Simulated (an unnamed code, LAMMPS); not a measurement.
# Glassy CaAl2SiO6 (130 atoms): geometry optimisation, part 2 of 2

Wanted: the relaxed structure of glassy CaAl2SiO6 (130 atoms) and its electronic structure.

unnamed code; Kohn-Sham DFT, revPBE, PAW (set soft_2), plane waves.

The cell: 26 Al, 13 Ca, 78 O and 13 Si. The quench rate of 10 K/ps far exceeds what a furnace or splat quench reaches. The starting topology of bonds comes from the classical model. The Brillouin zone is sampled at Γ only, in a cell whose shortest periodic width is 12 Å.

So far, density (g/cm³): step 4 (distances and neighbours after relaxation) 2.90.

### Step 5. Single point at the relaxed geometry (continued)

Löwdin charges by element and coordination (they lack the spilled electrons, 0.065 e an atom on average):

| element | coordination | atoms | mean charge (e) | spread | least | most |
| --- | --- | --- | --- | --- | --- | --- |
| Al | all | 26 | 1.29 | 0.0335 | 1.21 | 1.35 |
| Al | 4 | 21 | 1.30 | 0.0346 | 1.21 | 1.35 |
| Al | 5 | 5 | 1.29 | 0.0268 | 1.26 | 1.34 |
| Ca | all | 13 | 1.80 | 0.0111 | 1.78 | 1.82 |
| Ca | 5 | 3 | 1.79 | 0.006 | 1.79 | 1.80 |
| Ca | 6 | 7 | 1.79 | 0.0073 | 1.78 | 1.81 |
| Ca | 7 | 1 | 1.81 | 0 | 1.81 | 1.81 |
| Ca | 8 | 2 | 1.82 | 0.0018 | 1.81 | 1.82 |
| O | all | 78 | -0.901 | 0.0745 | -1.12 | -0.774 |
| O | 2 | 10 | -0.821 | 0.0285 | -0.886 | -0.774 |
| O | 3 | 51 | -0.904 | 0.0615 | -1.05 | -0.801 |
| O | 4 | 17 | -0.941 | 0.0904 | -1.12 | -0.819 |
| Si | all | 13 | 1.67 | 0.0335 | 1.61 | 1.72 |

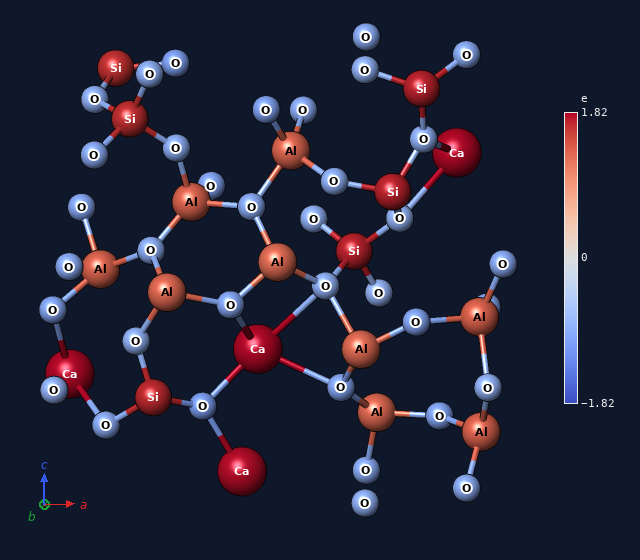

Atoms coloured by Löwdin charge. Drawn is a slice 4 Å thick, seen along the normal of the ac plane. Bonds to atoms that aren't drawn are left out.

Density of states as counts of states in windows of 1 eV (from the Fermi level), total and the larger projections:

| from (eV) | to (eV) | total | O p | Al p |
| --- | --- | --- | --- | --- |
| -14 | -12 | 0.0 | 0.0 | 0.0 |
| -12 | -11 | 0.3 | 0.2 | 0.0 |
| -11 | -10 | 5.9 | 3.9 | 0.1 |
| -10 | -9 | 9.4 | 6.5 | 0.2 |
| -9 | -8 | 24.6 | 17.9 | 0.9 |
| -8 | -7 | 38.9 | 29.7 | 2.0 |
| -7 | -6 | 52.1 | 41.3 | 3.8 |
| -6 | -5 | 76.9 | 64.7 | 4.9 |
| -5 | -4 | 88.9 | 80.4 | 3.3 |
| -4 | -3 | 102.2 | 96.0 | 1.7 |
| -3 | -2 | 63.8 | 60.8 | 0.8 |
| -2 | -1 | 5.1 | 4.9 | 0.1 |
| -1 | 1 | 0.0 | 0.0 | 0.0 |
| 1 | 2 | 2.0 | 0.0 | 0.1 |
| 2 | 3 | 0.0 | 0.0 | 0.0 |
| 3 | 4 | 33.7 | 2.2 | 4.0 |
| 4 | 5 | 61.9 | 3.6 | 7.5 |

Between -26 and -14 eV lie 234 more states.

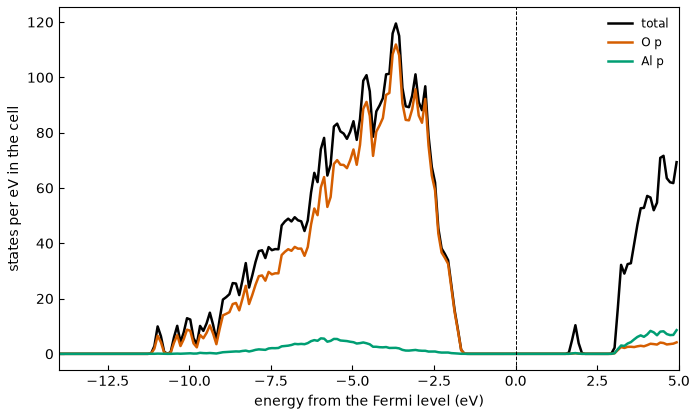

Total and projected density of states, with the broadening of the input.

The levels nearest the highest filled one (over half full), pooled over k-points and spins:

| level less the highest filled one (eV) | occupation |
| --- | --- |
| -0.354 | 2 |
| -0.324 | 2 |
| -0.253 | 2 |
| -0.206 | 2 |
| -0.133 | 2 |
| 0 | 2 |
| 3.64 | 0 |
| 5.00 | 0 |
| 5.05 | 0 |
| 5.07 | 0 |
| 5.17 | 0 |
| 5.25 | 0 |

Mean Löwdin charges: Al +1.29, Ca +1.80, O -0.90, Si +1.67 e (they miss 1.2 % of the electrons, so they add up to more than the cell's charge).

### Step 6. What came out

```
energy change in the relaxation                  : -88.4 meV/atom
r.m.s. displacement                              : 0.207 Å
largest displacement                             : 0.482 Å
free energy per atom                             : -696.3123 eV/atom
pressure                                         : 2.067 GPa
r.m.s. force component                           : 0.00337 eV/Å
gap (highest filled to lowest empty level) : 3.644 eV
wall time of the 3 DFT runs                      : 12 min
```

Relaxation lowers the energy by 88.4 meV/atom and moves atoms by 0.21 Å r.m.s.; the r.m.s. force component goes from 1.3 to 0.0034 eV/Å, the pressure goes from 8.1 to 2.1 GPa, and the gap from 3.55 to 3.64 eV. By the final cutoffs 6 of 243 bonded pairs parted and 4 joined. From the first step to the last the energy fell by 11.492 eV, and the largest move was 0.48 Å (O108). The O-Ca bonds change most in mean length: from 2.574 Å (spread 0.211) to 2.493 Å (spread 0.185), and their number from 83 to 80. Counting bonds as in the table, 81 % of Al atoms have 4, 54 % of Ca atoms have 6, 65 % of O atoms have 3 and all Si atoms have 4 bonded neighbours. 65 % of the oxygens bridge two formers (Si and Al) and 14 % are non-bridging; 20 % join three. Between filled and empty levels lie 3.64 eV (at Γ alone); a semilocal functional tends to put such gaps too low. In a disordered cell it changes from sample to sample, and tail or defect levels can set it.

What to keep in mind: The network of bonds at the start is that of the classical potential that made the cell; in DFT 6 of its 243 bonded pairs passed out of the cutoffs and 4 came within them. The pressure of 2.1 GPa shows the cell to be compressed for this functional.

Calculation beside experiment:

| quantity | measured | this cell | difference | method of the measurement |
| --- | --- | --- | --- | --- |
| nearest Si–O distance | 1.6 Å | 1.65 Å | +3.1 % | high-energy XRD, Gaussian fit to PDF |
| nearest Al–O distance | 1.75 Å | 1.8 Å | +2.9 % | high-energy XRD, Gaussian fit to PDF |
| number of O about Al | 3.95 | 4.19 | +6.1 % | high-energy XRD, Gaussian fit to PDF |
| nearest Ca–O distance | 2.34 Å | 2.38 Å | +1.7 % | high-energy XRD, Gaussian fit to PDF |
| number of O about Ca | 5.3 | 6.15 | +16.1 % | high-energy XRD, Gaussian fit to PDF |

The cell differs from the measured distances by up to 3.1 % and neighbour counts by up to 16.1 %. Distances of this cell are positions of the first main peak of g(r), or bond means where the peak is narrow; means over all bonds within a cutoff lie farther out for broad shells. The network comes from the model that made the cell; in DFT 6 of its 243 bonded pairs passed out of the cutoffs and 4 came within them. Our coordination numbers hang on a cutoff, and experiments count neighbours in their own ways.

Measured cost of the runs behind these results (unnamed code, revPBE, CaAl2SiO6, 130 atoms, k-mesh 1×1×1, cutoff 420 eV), all on 4 threads of Arm Neoverse N1, shared host:

| run | wall time |
| --- | --- |
| relaxation of atoms | 9.3 min |
| SCF and DOS | 76 s |

[Logs are printed without paths, hosts, clocks, repeated set-up lines and the standing remarks that a program may print on its own settings, such as how far it seeks lower states.]

[Hosts, paths, dates, database ids (printed as entryN), source tags and the programs' standing remarks are cut or masked in the printed files.]
